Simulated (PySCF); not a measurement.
**NMR shielding calculation of C6H10OSi**

System: C6H10OSi.
Method: GIAO wB97X-D/pcSseg-1 NMR shielding, non-relativistic, gas phase (PySCF 2.14.0).

The geometry comes from this level: GFN2-xTB. Figures and captions count atoms from 1; the log counts them from 0 in places.

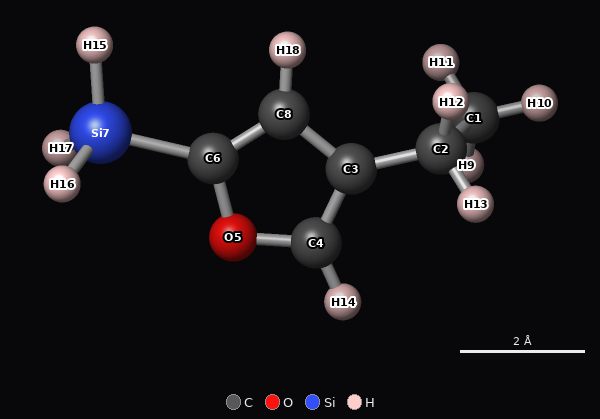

Figure 1. The structure as given in the input (ball-and-stick view, seen at a tilt; atoms are numbered from 1 in the order of the input).

### Input file
```
{"job": {"kind": "nmr", "xc": "wB97X-D", "basis": "pcSseg-1", "pop": true}, "charge": 0, "multiplicity": 1}
C     -2.605864    -0.598179    -0.981379
C     -2.059856    -0.145294     0.373423
C     -0.628769     0.264717     0.264588
C     -0.136305     1.510698     0.002990
O      1.204333     1.500563    -0.044582
C      1.613928     0.227652     0.183636
Si     3.456670    -0.092431     0.217676
C      0.514719    -0.565282     0.375427
H     -2.540743     0.212174    -1.703984
H     -3.646675    -0.900103    -0.889645
H     -2.031095    -1.440741    -1.358717
H     -2.146033    -0.964182     1.090831
H     -2.652472     0.696059     0.739265
H     -0.629253     2.450346    -0.155484
H      3.644595    -1.518586     0.483017
H      4.065935     0.710639     1.280309
H      4.043965     0.276099    -1.071936
H      0.524163    -1.617830     0.576245
```

The first line tells a small driver script what to run in PySCF; the rest is the geometry in Å.

Run on 1 CPU thread, shared host.

Run as:
```bash
OMP_NUM_THREADS=1 python <driver script> task.json out
```

### Log
```
coarse grid: 15432 points
cycle   1  E = -599.0808349154  dE =  1.466e+00  |g| = 4.545e-01  |ddm| = 3.861e+00
cycle   2  E = -599.0954111423  dE = -1.458e-02  |g| = 4.466e-01  |ddm| = 6.680e-01
cycle   3  E = -599.1280544656  dE = -3.264e-02  |g| = 7.375e-02  |ddm| = 2.830e-01
cycle   4  E = -599.1288837860  dE = -8.293e-04  |g| = 3.674e-02  |ddm| = 8.409e-02
cycle   5  E = -599.1291923485  dE = -3.086e-04  |g| = 8.883e-03  |ddm| = 4.207e-02
cycle   6  E = -599.1292123906  dE = -2.004e-05  |g| = 2.061e-03  |ddm| = 1.216e-02
cycle   7  E = -599.1292136562  dE = -1.266e-06  |g| = 5.522e-04  |ddm| = 2.935e-03
final grid: 144104 points
cycle   8  E = -599.1919161924  dE = -1.856e-04  |g| = 3.476e-03  |ddm| = 4.849e-02
cycle   9  E = -599.1919192249  dE = -3.033e-06  |g| = 1.367e-03  |ddm| = 7.808e-03
cycle  10  E = -599.1919195491  dE = -3.242e-07  |g| = 6.436e-04  |ddm| = 1.924e-03
cycle  11  E = -599.1919196508  dE = -1.017e-07  |g| = 1.984e-04  |ddm| = 9.113e-04
cycle  12  E = -599.1919196608  dE = -9.997e-09  |g| = 5.069e-05  |ddm| = 2.785e-04
cycle  13  E = -599.1919196617  dE = -8.681e-10  |g| = 2.544e-05  |ddm| = 9.763e-05
```

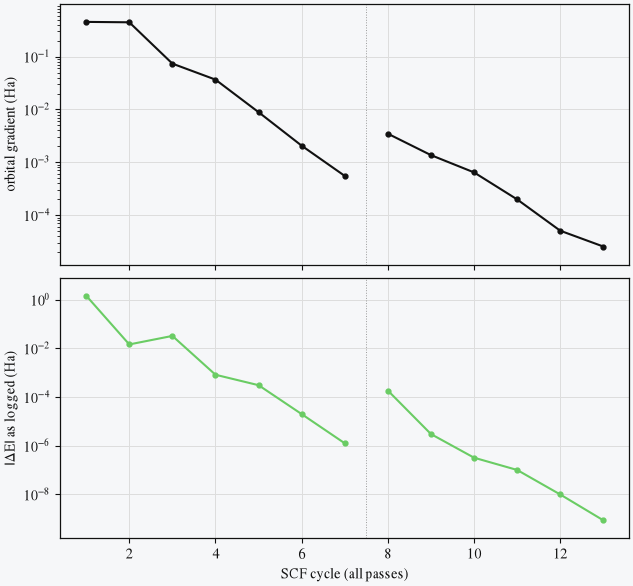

Figure 2. Convergence of the self-consistent field: orbital gradient and size of the energy change against the SCF cycle. The dotted line marks the change from a coarse to the final integration grid. The first 7 cycles use a coarse grid, the final grid takes over at cycle 8, and the field converges after 13 cycles in all.

```
converged SCF energy = -599.1919196617

GIAO shielding tensors (ppm)
atom      isotropic    diamagn.    paramagn.     s11        s22        s33       span
  0 C      164.788     245.874     -81.086    150.131    158.910    185.324     35.193
  1 C      164.759     243.752     -78.993    154.345    166.309    173.624     19.279
  2 C       50.567     264.147    -213.580    -30.775     29.951    152.526    183.300
  3 C       34.596     254.058    -219.462    -43.059     45.884    100.963    144.021
  4 O       20.189     400.553    -380.363   -116.107    -76.357    253.031    369.139
  5 C       32.377     258.717    -226.340    -40.924     30.969    107.087    148.011
  6 Si     435.634     879.941    -444.307    417.344    428.350    461.207     43.862
  7 C       54.074     254.308    -200.234    -46.898     64.476    144.644    191.542
  8 H       30.789      29.885       0.904     26.582     29.799     35.987      9.405
  9 H       30.524      27.351       3.173     26.415     27.016     38.141     11.726
 10 H       30.557      30.352       0.204     26.193     29.968     35.510      9.317
 11 H       29.406      30.407      -1.000     24.774     28.501     34.944     10.170
 12 H       29.247      29.877      -0.629     24.438     28.338     34.965     10.527
 13 H       24.113      33.149      -9.035     21.203     24.209     26.928      5.725
 14 H       27.572      28.755      -1.182     23.800     26.836     32.081      8.280
 15 H       27.409      28.104      -0.695     24.042     25.592     32.592      8.550
 16 H       27.396      28.338      -0.942     24.052     25.619     32.517      8.465
 17 H       24.840      35.201     -10.361     22.781     23.474     28.265      5.484
```

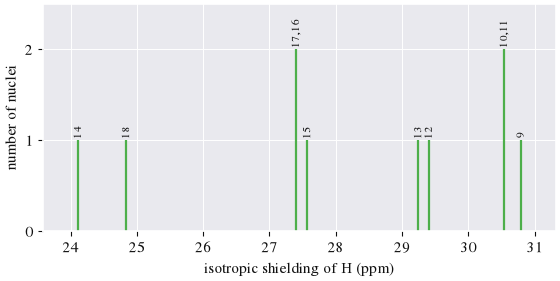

Figure 3. Isotropic shieldings of the hydrogen nuclei in this fixed geometry, labelled by atom number; shielding grows to the right, so chemical shift grows to the left. The least shielded is H14 (24.1 ppm), the most shielded H9 (30.8 ppm).

### Summary

- outcome: converged
- total energy: −599.191920 hartree
- HOMO: −8.30 eV
- LUMO: 1.64 eV
- dipole moment: 1.25 D
- isotropic shielding, C: 32.4 to 164.8 ppm
- isotropic shielding, O: 20.2 ppm
- isotropic shielding, Si: 435.6 ppm
- isotropic shielding, H: 24.1 to 30.8 ppm
- wall time: 60 s
- peak memory: 0.91 GiB

### Notes

Settings noted for this run: wB97X-D/pcSseg-1.

Hardware: one thread of Arm Neoverse N1. The machine was shared with other jobs.
